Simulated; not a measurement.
**Mo: geometry relaxation**

System: Mo (1 atom in the cell).
Method: DFT, PBE, plane waves, PAW, no spin polarisation.

The structure is a generated one, with these elements put on the sites of a known structure type; it need not be a known phase. Figures and captions count atoms from 1; the log counts them from 0 in places.

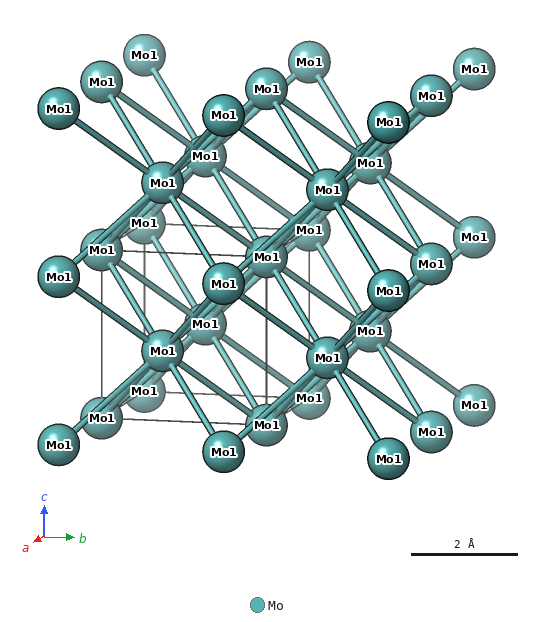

**Figure 1.** The structure as given in the input (ball-and-stick view of the cell 2 times as large as that of the calculation, set on its symmetry axes, repeated 2 × 2 × 2, seen slightly off an axis; atoms are numbered from 1 in the order of the input). Near neighbours in the crystal (not all of them lie inside the picture): Mo has 8 Mo at 2.80 Å.

**Input file**
```yaml
crystal:
  lattice:
    - [-1.61583, 1.61583, 1.61583]
    - [1.61583, -1.61583, 1.61583]
    - [1.61583, 1.61583, -1.61583]
  atoms:
    - { symbol: Mo, position: [0.0, 0.0, 0.0] }
  symmetry: { tolerance: 0.0003 }
kpoints:
  mp_grid: { grid: [8, 8, 8], shift: [0.5, 0.5, 0.5] }
magnetization:
  spin_polarized: false
scf:
  occupations: { method: fermi_dirac }
hamiltonian:
  pseudopotentials: { kind: paw }
  xc: pbe
basis:
  ecutwfc: 420
output:
  forces: true
  stress: true
  eigenvalues: true
relax:
  max_steps: 40
  cell: {}
```

Launched with:
```bash
dft run input.yaml --threads 1 --pin off --max-ram 2560MiB --backend cpu --events-out ev --progress --plain --runs-dir out
```

**The program's output**
```
Engine: dft, x86_64-unknown-linux-gnu
Pseudopotentials: kind: paw
Pseudopotential: Mo, paw, valence charge 14, recommended cutoff 420 eV (normal), Mo.paw
Functional definition: PBE
  parameter kappa = 0.804
  parameter beta = 0.06672455060314922
  exchange = pbe_x(kappa = kappa, mu = beta*pi^2/3)
  correlation = pbe_c(beta = beta)
Crystal: 1 atoms, lattice volume = 16.875 Å³
Basis set: ecut = 420 eV, 321 PW (Γ), exchange–correlation on 40×40×40 points (8 copies of the dense FFT grid, shifted against one another)
Bands: 11, of which v1, the nominal top of the filled ones, is band 7 counted from 1 (6 counted from 0)
Symmetry: 48 space group operations
Space group: Im-3m (ITA 229), of the structure as read, at distance tolerance 7.7e-4 Å
k-points: 26 of 512
Non-local potential: Mo, projectors of the file, l = 0: 3, l = 1: 2, l = 2: 2, l = 3: 1
PAW form: soft (Blöchl's): semilocal exchange-correlation on the pseudo side does not see the compensation charge
PAW one-centre angular grid: Mo, 590 points (default); XC on 64 Gauss nodes
Initial density: superposition of atomic densities (neutral atoms: chi_scale 0, normalization atom), corrected by the library's trained network
Initial wavefunctions: pseudopotential atomic-orbital guess
Functional: x = pbe(κ = 0.804, μ = 0.2195149727645171), c = pbe(β = 0.06672455060314922)
SCF iter   1: F=—  HF=-4955.978163 eV  |F-HF|=—  |Δ(HF+E_count)|=         —  Δρ=1.56e-3  dr2=2.02e-4  ethr=1.77e-3  ⟨swp⟩=5.0  Hψ=1644  notcnv=0
preconditioner: auto → none  [metal: Δε(μ)=0.169 eV  Ē_g=7.706 eV  σ=0.100 eV  W_gap=0.37  n_scr=0 (ndim 8)  ℏωp=22.1 eV  f_vac=0.000  D(μ)=0.98/eV (n_scr^D=12)]
SCF iter   2: F=—  HF=-4955.978194 eV  |F-HF|=—  |Δ(HF+E_count)|=   3.09e-5  Δρ=8.80e-4  dr2=4.15e-5  ethr=1.45e-6  ⟨swp⟩=2.4  Hψ=676  notcnv=0
SCF iter   3: F=—  HF=-4955.978231 eV  |F-HF|=—  |Δ(HF+E_count)|=   3.76e-5  Δρ=2.35e-4  dr2=6.54e-6  ethr=2.97e-7  ⟨swp⟩=2.0  Hψ=462  notcnv=0
SCF iter   4: F=—  HF=-4955.978232 eV  |F-HF|=—  |Δ(HF+E_count)|=   8.46e-7  Δρ=6.44e-5  dr2=2.56e-7  ethr=4.67e-8  ⟨swp⟩=2.1  Hψ=361  notcnv=0
iter 5 did not close the SCF: its close was put off for the readings that it lacked (scf_convergence_deferred on its scf_iter line)
SCF iter   5: F=-4955.978232 eV  HF=-4955.978232 eV  |F-HF|=4.55e-9  |Δ(HF+E_count)|=   7.94e-8  Δρ=9.51e-6  dr2=3.73e-9  ethr=1.83e-9  ⟨swp⟩=2.5  Hψ=470  notcnv=0
SCF iter   6: F=-4955.978232 eV  HF=-4955.978232 eV  |F-HF|=1.48e-10  |Δ(HF+E_count)|=   4.74e-9  Δρ=2.66e-6  dr2=3.07e-10  ethr=2.67e-11  ⟨swp⟩=1.2  Hψ=873  notcnv=0
SCF 1 converged in 6 iterations: F = -4955.978232 eV  dr2 = 3.07e-10
  greatest PAW one-centre occupation: 0.998 electrons in one spin orbital (limit 2), on the Mo atom at site 0 (counted from 0), in its partial waves of l = 0
relax step   1: F+E_penalty+E_count = -4955.97823210 eV  Δ(F+E_penalty+E_count) = +0.000e0 eV  max|allowed force component| = 0.000e0 eV/Å  Δτ_max = 0.0000 Å  P = -14.782 GPa  Ω = 16.875 Å³  (6 SCF iters, dr2 threshold 1.00e-7 eV, accepted)
Crystal: 1 atoms, lattice volume = 14.525 Å³
Initial density: handed on by an earlier stage of this run
Initial wavefunctions: those handed on with the density
iter 1 solved again at ethr=2.48e-5 eV; its pass at ethr=3.10e-3 eV (dr2=3.48e-3 eV) is discarded
SCF iter   1: F=—  HF=-4955.932608 eV  |F-HF|=—  |Δ(HF+E_count)|=         —  Δρ=8.35e-3  dr2=3.27e-3  ethr=2.48e-5  ⟨swp⟩=2.2  Hψ=2247  notcnv=0
preconditioner: auto → none  [metal: Δε(μ)=0.155 eV  Ē_g=8.963 eV  σ=0.100 eV  W_gap=0.37  n_scr=0 (ndim 8)  ℏωp=23.9 eV  f_vac=0.000  D(μ)=0.87/eV (n_scr^D=12)]
SCF iter   2: F=—  HF=-4955.934352 eV  |F-HF|=—  |Δ(HF+E_count)|=   1.74e-3  Δρ=4.26e-3  dr2=7.90e-4  ethr=2.33e-5  ⟨swp⟩=1.0  Hψ=286  notcnv=0
SCF iter   3: F=—  HF=-4955.935022 eV  |F-HF|=—  |Δ(HF+E_count)|=   6.70e-4  Δρ=3.32e-4  dr2=1.31e-5  ethr=5.64e-6  ⟨swp⟩=1.7  Hψ=381  notcnv=0
SCF iter   4: F=—  HF=-4955.935020 eV  |F-HF|=—  |Δ(HF+E_count)|=   2.36e-6  Δρ=9.07e-5  dr2=2.91e-7  ethr=9.38e-8  ⟨swp⟩=2.0  Hψ=457  notcnv=0
SCF iter   5: F=-4955.935020 eV  HF=-4955.935020 eV  |F-HF|=5.24e-9  |Δ(HF+E_count)|=   8.49e-8  Δρ=9.19e-6  dr2=7.82e-9  ethr=7.14e-10  ⟨swp⟩=5.0  Hψ=1365  notcnv=0
SCF 2 converged in 5 iterations: F = -4955.935020 eV  dr2 = 7.82e-9
relax step   2: F+E_penalty+E_count = -4955.93501961 eV  Δ(F+E_penalty+E_count) = +4.321e-2 eV  max|allowed force component| = 0.000e0 eV/Å  Δτ_max = 0.0000 Å  P = +26.013 GPa  Ω = 14.525 Å³  energy of the carried Pulay correction = +6.322e-4 eV  (5 SCF iters, dr2 threshold 1.00e-7 eV, rejected (line search))
Crystal: 1 atoms, lattice volume = 15.941 Å³
iter 1 solved again at ethr=9.93e-6 eV; its pass at ethr=3.10e-3 eV (dr2=1.39e-3 eV) is discarded
SCF iter   1: F=—  HF=-4956.028796 eV  |F-HF|=—  |Δ(HF+E_count)|=         —  Δρ=5.17e-3  dr2=1.37e-3  ethr=9.93e-6  ⟨swp⟩=1.3  Hψ=2242  notcnv=0
preconditioner: auto → none  [metal: Δε(μ)=0.108 eV  Ē_g=8.163 eV  σ=0.100 eV  W_gap=0.26  n_scr=0 (ndim 8)  ℏωp=22.8 eV  f_vac=0.000  D(μ)=0.95/eV (n_scr^D=12)]
SCF iter   2: F=—  HF=-4956.029641 eV  |F-HF|=—  |Δ(HF+E_count)|=   8.45e-4  Δρ=2.59e-3  dr2=3.38e-4  ethr=9.76e-6  ⟨swp⟩=1.0  Hψ=286  notcnv=0
SCF iter   3: F=—  HF=-4956.029958 eV  |F-HF|=—  |Δ(HF+E_count)|=   3.16e-4  Δρ=1.84e-4  dr2=4.05e-6  ethr=2.41e-6  ⟨swp⟩=2.0  Hψ=422  notcnv=0
SCF iter   4: F=—  HF=-4956.029959 eV  |F-HF|=—  |Δ(HF+E_count)|=   9.02e-7  Δρ=5.65e-5  dr2=1.35e-7  ethr=2.89e-8  ⟨swp⟩=2.3  Hψ=435  notcnv=0
SCF iter   5: F=—  HF=-4956.029956 eV  |F-HF|=—  |Δ(HF+E_count)|=   2.28e-6  Δρ=4.08e-6  dr2=7.46e-10  ethr=9.66e-10  ⟨swp⟩=2.3  Hψ=483  notcnv=0
SCF iter   6: F=-4956.029956 eV  HF=-4956.029956 eV  |F-HF|=5.46e-12  |Δ(HF+E_count)|=  7.26e-10  Δρ=2.98e-7  dr2=5.81e-12  ethr=1.00e-12  ⟨swp⟩=4.0  Hψ=1354  notcnv=0
SCF 3 converged in 6 iterations: F = -4956.029956 eV  dr2 = 5.81e-12
relax step   3: F+E_penalty+E_count = -4956.02995634 eV  Δ(F+E_penalty+E_count) = -5.172e-2 eV  max|allowed force component| = 0.000e0 eV/Å  Δτ_max = 0.0000 Å  P = -2.226 GPa  Ω = 15.941 Å³  energy of the carried Pulay correction = +2.405e-4 eV  (6 SCF iters, accepted)
Crystal: 1 atoms, lattice volume = 15.805 Å³
iter 1 solved again at ethr=1.17e-7 eV; its pass at ethr=3.10e-3 eV (dr2=1.64e-5 eV) is discarded
SCF iter   1: F=—  HF=-4956.030958 eV  |F-HF|=—  |Δ(HF+E_count)|=         —  Δρ=4.76e-4  dr2=1.28e-5  ethr=1.17e-7  ⟨swp⟩=2.3  Hψ=2040  notcnv=0
preconditioner: auto → none  [metal: Δε(μ)=0.115 eV  Ē_g=8.234 eV  σ=0.100 eV  W_gap=0.28  n_scr=0 (ndim 8)  ℏωp=22.9 eV  f_vac=0.000  D(μ)=0.95/eV (n_scr^D=12)]
SCF iter   2: F=—  HF=-4956.030963 eV  |F-HF|=—  |Δ(HF+E_count)|=   5.84e-6  Δρ=2.47e-4  dr2=3.06e-6  ethr=9.11e-8  ⟨swp⟩=1.0  Hψ=286  notcnv=0
SCF iter   3: F=—  HF=-4956.030966 eV  |F-HF|=—  |Δ(HF+E_count)|=   2.38e-6  Δρ=3.80e-5  dr2=2.21e-7  ethr=2.19e-8  ⟨swp⟩=2.0  Hψ=444  notcnv=0
SCF iter   4: F=-4956.030966 eV  HF=-4956.030966 eV  |F-HF|=7.19e-10  |Δ(HF+E_count)|=   8.56e-8  Δρ=7.77e-6  dr2=3.01e-9  ethr=7.14e-10  ⟨swp⟩=4.8  Hψ=1293  notcnv=0
SCF 4 converged in 4 iterations: F = -4956.030966 eV  dr2 = 3.01e-9
relax step   4: F+E_penalty+E_count = -4956.03096573 eV  Δ(F+E_penalty+E_count) = -1.009e-3 eV  max|allowed force component| = 0.000e0 eV/Å  Δτ_max = 0.0000 Å  P = -0.059 GPa  Ω = 15.805 Å³  energy of the carried Pulay correction = +2.765e-4 eV  (4 SCF iters, dr2 threshold 1.00e-7 eV, accepted)
Crystal: 1 atoms, lattice volume = 15.802 Å³
iter 1 solved again at ethr=8.46e-11 eV; its pass at ethr=3.10e-3 eV (dr2=1.18e-8 eV) is discarded
SCF iter   1: F=—  HF=-4956.030967 eV  |F-HF|=—  |Δ(HF+E_count)|=         —  Δρ=1.57e-5  dr2=1.22e-8  ethr=8.46e-11  ⟨swp⟩=2.3  Hψ=1992  notcnv=0
preconditioner: auto → none  [metal: Δε(μ)=0.116 eV  Ē_g=8.236 eV  σ=0.100 eV  W_gap=0.28  n_scr=0 (ndim 8)  ℏωp=22.9 eV  f_vac=0.000  D(μ)=0.95/eV (n_scr^D=12)]
SCF iter   2: F=-4956.030967 eV  HF=-4956.030967 eV  |F-HF|=3.09e-9  |Δ(HF+E_count)|=   8.50e-8  Δρ=8.27e-6  dr2=2.79e-9  ethr=6.15e-11  ⟨swp⟩=2.0  Hψ=979  notcnv=0
SCF 5 converged in 2 iterations: F = -4956.030967 eV  dr2 = 2.79e-9
relax step   5: F+E_penalty+E_count = -4956.03096737 eV  Δ(F+E_penalty+E_count) = -1.638e-6 eV  max|allowed force component| = 0.000e0 eV/Å  Δτ_max = 0.0000 Å  P = +0.001 GPa  Ω = 15.802 Å³  energy of the carried Pulay correction = +2.775e-4 eV  (2 SCF iters, dr2 threshold 8.61e-9 eV, accepted)
Initial wavefunctions: pseudopotential atomic-orbital guess (no wavefunctions were taken with the density)
iter 1 solved again at ethr=1.18e-8 eV; its pass at ethr=3.10e-3 eV (dr2=1.65e-6 eV) is discarded
SCF iter   1: F=—  HF=-4956.030661 eV  |F-HF|=—  |Δ(HF+E_count)|=         —  Δρ=1.47e-4  dr2=4.89e-7  ethr=1.18e-8  ⟨swp⟩=3.2  Hψ=2512  notcnv=0
SCF iter   2: F=—  HF=-4956.030661 eV  |F-HF|=—  |Δ(HF+E_count)|=   3.75e-8  Δρ=7.03e-5  dr2=9.87e-8  ethr=3.50e-9  ⟨swp⟩=2.0  Hψ=395  notcnv=0
SCF iter   3: F=—  HF=-4956.030661 eV  |F-HF|=—  |Δ(HF+E_count)|=   7.68e-8  Δρ=7.10e-6  dr2=3.72e-9  ethr=7.05e-10  ⟨swp⟩=2.4  Hψ=455  notcnv=0
SCF iter   4: F=—  HF=-4956.030661 eV  |F-HF|=—  |Δ(HF+E_count)|=  4.87e-10  Δρ=2.42e-6  dr2=2.04e-10  ethr=2.66e-11  ⟨swp⟩=2.0  Hψ=433  notcnv=0
SCF iter   5: F=-4956.030661 eV  HF=-4956.030661 eV  |F-HF|=4.55e-12  |Δ(HF+E_count)|=  1.88e-10  Δρ=2.77e-7  dr2=2.40e-12  ethr=1.00e-12  ⟨swp⟩=3.8  Hψ=1178  notcnv=0
SCF 6 converged in 5 iterations: F = -4956.030661 eV  dr2 = 2.40e-12
relax step   6: F+E_penalty+E_count = -4956.03066141 eV  Δ(F+E_penalty+E_count) = +3.060e-4 eV  max|allowed force component| = 0.000e0 eV/Å  Δτ_max = 0.0000 Å  P = +0.009 GPa  Ω = 15.802 Å³  stress off target by 8.52e-3 GPa  SCF on the basis re-selected at this cell (its energy is not comparable with the rows above)  (5 SCF iters)
```

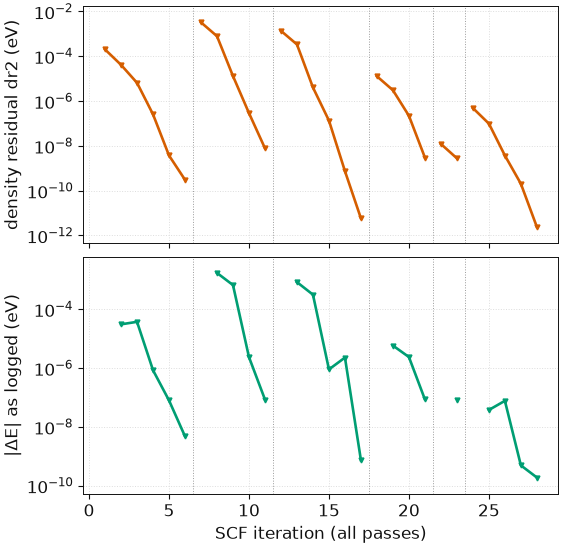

**Figure 2.** Convergence of the self-consistent field: density residual dr2 and size of the energy change against the SCF iteration. The dotted lines part the SCF passes of the relaxation: geometry steps, rejected trials and re-solves on a re-selected basis. The 6 passes take 2 to 6 iterations each, 28 in all.

```
basis re-selected at this cell: Δ(F+E_penalty+E_count) = +3.060e-4 eV, ΔP = +0.008 GPa vs the last step (what re-selecting the basis moved, of the pressure what is left beyond the Pulay correction that the steps carried, after the strain that the cell walked since its last selection, with what the two solves' SCF thresholds leave and, on support functions, any second-order correction that the steps lacked; it is no measure of the basis error at this ecutwfc). This SCF's stress stands 8.52e-3 GPa from its target on what of the cell is left free (relax.cell.stress_tol is 5.00e-2 GPa) and its largest allowed force component is 0.00e0 eV/Å (relax.f_tol is 1.00e-2 eV/Å): within both
SCF converged after 5 iterations
Free energy (F): -4956.030661 eV
Harris-Foulkes:  -4956.030661 eV  (|F-HF|=4.55e-12)
Internal energy: -4956.000934 eV  (E = F + TS)
E sigma→0 (E₀):  -4956.015798 eV
Entropy (-TS):   -0.029727 eV (-29.727 meV/atom)
Fermi energy:    20.910914 eV
--- Per-component energies (eV) ---
  E_band       = -58.250969
  E_kinetic    = 440.647487
  E_local      = -791.830686  (includes V_loc(G=0)·N_el)
  E_nonlocal   = 142.605678
  E_hartree    = 261.588708
  E_xc         = -183.479756
  E_vxc        = -228.996645  (∫ρ·V_xc dr)
  E_paw        = -3201.195491  (= ΣΔE_a)
  E_vpaw       = -143.854274  (= ΣTr[D̂ρ^β])
  E_aug_tail   = 0.000042  (compensation charges beyond the density's cutoff)
  E_ewald      = -1624.336915
  E_smearing   = -0.029727  (= −TS)
  E_closure    = 0.000000  (closes the sum)
  Σ components = -4956.030661   (vs F -4956.030661, Δ=0.00e0)
--- Forces (eV/Å), atoms counted from 1 ---
  atom   1  Mo    -0.00000000     0.00000000     0.00000000
  max |Σ_I F_I| component: 6.98e-32 eV/Å
--- Stress (GPa, compression-positive) ---
        0.008518      -0.000000       0.000000
        0.000000       0.008518       0.000000
        0.000000       0.000000       0.008518
  P = ⅓ Tr σ = 0.0085 GPa (0.085 kbar)
--- Band table (eV; the first three rows and the last of 26) ---
  k-point 0: bands = ["-40.3734", "-14.0366", "-13.7497", "-13.7497", "14.6021", "19.0635", "19.0635", "20.6517", "22.2655", "22.2655", "36.1959"]
  k-point 1: bands = ["-40.2900", "-14.4690", "-13.9147", "-13.7595", "15.9300", "18.2968", "18.7743", "22.0832", "22.6269", "22.6587", "35.8733"]
  k-point 2: bands = ["-40.2055", "-14.8596", "-14.1022", "-13.7695", "16.1379", "17.7046", "20.1827", "22.4497", "22.9744", "25.1459", "33.8455"]
  k-point 25: bands = ["-40.0086", "-14.6474", "-14.6090", "-14.6090", "15.6736", "15.7820", "23.9055", "23.9055", "24.4810", "28.9136", "31.0433"]
--- Relaxed structure (5 steps of the walk, 4 accepted, 1 SCFs on fresh bases) ---
  F+E_penalty+E_count = -4956.03066141 eV   max|allowed force component| = 0.000e0 eV/Å   (the final SCF, on the basis selected at the relaxed cell)
  cell:  # Å, volume = 15.8017 Å³
    - [-1.5808173036683333, 1.5808173036683333, 1.5808173036683333]
    - [1.5808173036683333, -1.5808173036683333, 1.5808173036683333]
    - [1.5808173036683333, 1.5808173036683333, -1.5808173036683333]
  atoms:
    - { symbol: Mo, position: [0.0, 0.0, 0.0] }
```

**Trajectory as extended XYZ (Å, eV, eV/Å), 6 frames, from step=1 to step=6**
```
1
Lattice="-1.6158 1.6158 1.6158 1.6158 -1.6158 1.6158 1.6158 1.6158 -1.6158" Properties=species:S:1:pos:R:3:forces:R:3 step=1 energy=-4955.97823 pressure_GPa=-14.78
Mo    0.0000    0.0000    0.0000    0.0000   0.0000   0.0000
1
Lattice="-1.5371 1.5371 1.5371 1.5371 -1.5371 1.5371 1.5371 1.5371 -1.5371" Properties=species:S:1:pos:R:3:forces:R:3 step=2 energy=-4955.93502 pressure_GPa=26.01 accepted=F
Mo    0.0000    0.0000    0.0000    0.0000   0.0000   0.0000
1
Lattice="-1.5854 1.5854 1.5854 1.5854 -1.5854 1.5854 1.5854 1.5854 -1.5854" Properties=species:S:1:pos:R:3:forces:R:3 step=3 energy=-4956.02996 pressure_GPa=-2.23
Mo    0.0000    0.0000    0.0000    0.0000   0.0000   0.0000
1
Lattice="-1.5809 1.5809 1.5809 1.5809 -1.5809 1.5809 1.5809 1.5809 -1.5809" Properties=species:S:1:pos:R:3:forces:R:3 step=4 energy=-4956.03097 pressure_GPa=-0.06
Mo    0.0000    0.0000    0.0000    0.0000   0.0000   0.0000
1
Lattice="-1.5808 1.5808 1.5808 1.5808 -1.5808 1.5808 1.5808 1.5808 -1.5808" Properties=species:S:1:pos:R:3:forces:R:3 step=5 energy=-4956.03097 pressure_GPa=0.00
Mo    0.0000    0.0000    0.0000    0.0000   0.0000   0.0000
1
Lattice="-1.5808 1.5808 1.5808 1.5808 -1.5808 1.5808 1.5808 1.5808 -1.5808" Properties=species:S:1:pos:R:3:forces:R:3 step=6 energy=-4956.03066 pressure_GPa=0.01
Mo    0.0000    0.0000    0.0000    0.0000   0.0000   0.0000
```

**Summary**

```json
{"quantity": "outcome", "value": "converged"}
{"quantity": "space group (tolerance 0.01 Å)", "value": "Im-3m (229)"}
{"quantity": "electrons treated", "value": "14"}
{"quantity": "free energy", "value": "−4956.0307 eV"}
{"quantity": "Fermi energy", "value": "20.911 eV"}
{"quantity": "pressure", "value": "0.01 GPa"}
{"quantity": "final volume", "value": "15.80 Å³"}
{"quantity": "largest force (length of the vector) at the end", "value": "under 0.001 eV/Å"}
{"quantity": "final cell", "value": "a = 2.738 Å, b = 2.738 Å, c = 2.738 Å, α = 109.47°, β = 109.47°, γ = 109.47°"}
{"quantity": "hardware", "value": "1 thread of Intel Xeon (Granite Rapids), 64 GiB of memory available, shared host"}
{"quantity": "wall time", "value": "1.9 s"}
{"quantity": "peak memory", "value": "0.3 GiB"}
```

Settings chosen away from the usual ones: kpoints.mp_grid.shift set to [0.5, 0.5, 0.5] (from [0, 0, 0]).
